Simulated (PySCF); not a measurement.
C6H16N2Si

Input file:

```
{"job": {"kind": "nmr", "xc": "PBE0", "basis": "pcSseg-1"}, "charge": 0, "multiplicity": 1}
C      2.443615     0.988144     0.354597
C      2.509209    -0.508588     0.092858
C      1.254888    -1.035887    -0.594975
Si    -0.363198    -0.702536     0.351048
N     -0.014175    -0.756529     2.040941
C     -1.974993    -1.514065    -0.293153
C     -2.521527    -0.107298    -0.540084
N     -1.358065     0.631485    -0.090009
C     -1.315739     2.059494    -0.175549
H      1.628317     1.208897     1.037663
H      2.274000     1.527082    -0.574521
H      3.373911     1.342450     0.794241
H      3.380627    -0.725103    -0.532714
H      2.651120    -1.031911     1.040477
H      1.185294    -0.589061    -1.587309
H      1.370587    -2.109682    -0.747413
H      0.774153    -1.275121     2.386855
H     -0.764358    -0.748716     2.712142
H     -1.913670    -2.108791    -1.197738
H     -2.553765    -2.068997     0.437346
H     -3.408698     0.131846     0.058896
H     -2.753992     0.095498    -1.591717
H     -0.359432     2.416194     0.198537
H     -2.118123     2.510530     0.420984
H     -1.436921     2.394808    -1.213573
```

Launched as:

```sh
OMP_NUM_THREADS=1 python probes_run.py task.json out
```

Geometry: GFN2-xTB.

Theory: PySCF 2.14.0, PBE0/pcSseg-1, SCF density, gas phase, non-relativistic.

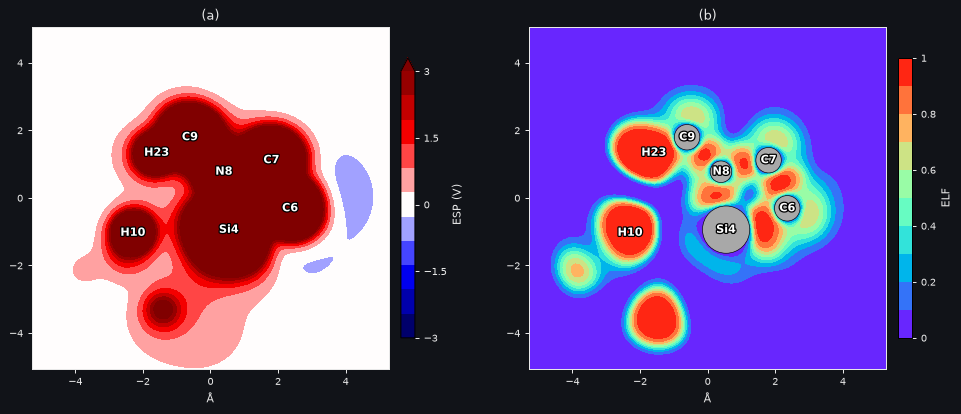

Figure 1. (a) molecular electrostatic potential; (b) electron localisation function on the plane of atoms C7, N8 and C9. Grey discs cover the atomic cores in the ELF map.

> What do the fields say about this system?

Atoms in the plane: Si, C, N and H. C–N (1.43 Å): the ELF peaks at about 0.95 between the atoms (a shared electron pair). C–C (1.53 Å): the ELF peaks at about 0.95 between the atoms; localised, covalent bonding. Si–N (1.72 Å): the ELF peaks at about 0.90 between the atoms, as expected for a polar covalent bond. C–Si (1.92 Å): the ELF peaks at about 0.95 between the atoms, as expected for localised, covalent bonding. C–H (1.09 Å): the ELF climbs to about 1 towards the hydrogen, as it does in any bond to H (an ordinary covalent bond to hydrogen). In this plane, outside the dense part of the molecule, the potential is most negative (−0.4 V) near C6.

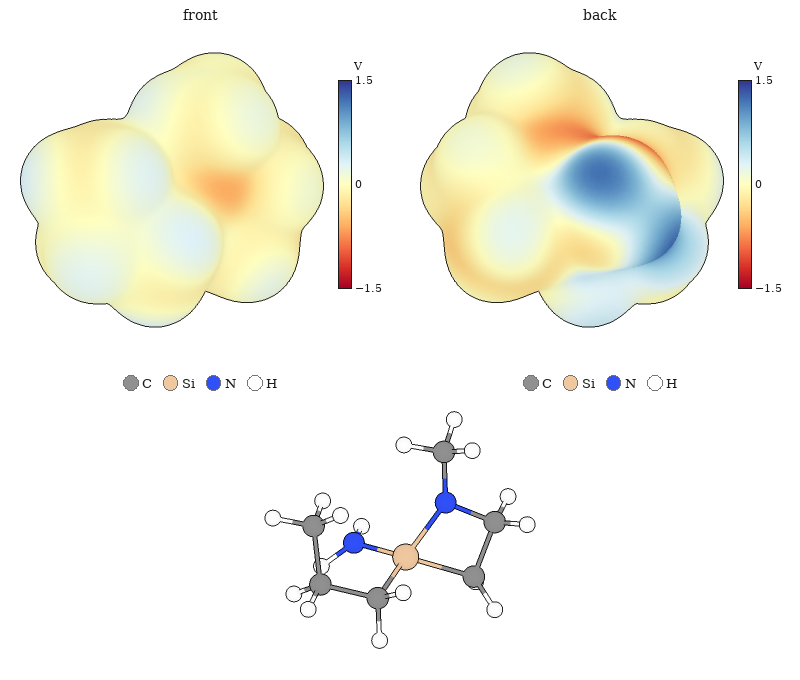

Figure 2. The electrostatic potential painted on the density surface at 0.001 e/bohr³, seen from the front and from behind; the colour scale runs from red (negative) to blue (positive). The bare structure is drawn below in the same view.

> Describe the electrostatic potential map.

The most negative region (about −1.0 V) lies over N5, the most positive (about +1.2 V) over H17 and H18.

> What dipole moment does the calculation give?

Its dipole moment is 1.03 D.

Cost: the PBE0/pcSseg-1 NMR shielding run behind this (25 atoms in its input) took 1.9 min of wall time on one thread of Arm Neoverse N1, with a peak memory of 1.1 GiB. The host was shared with other jobs.
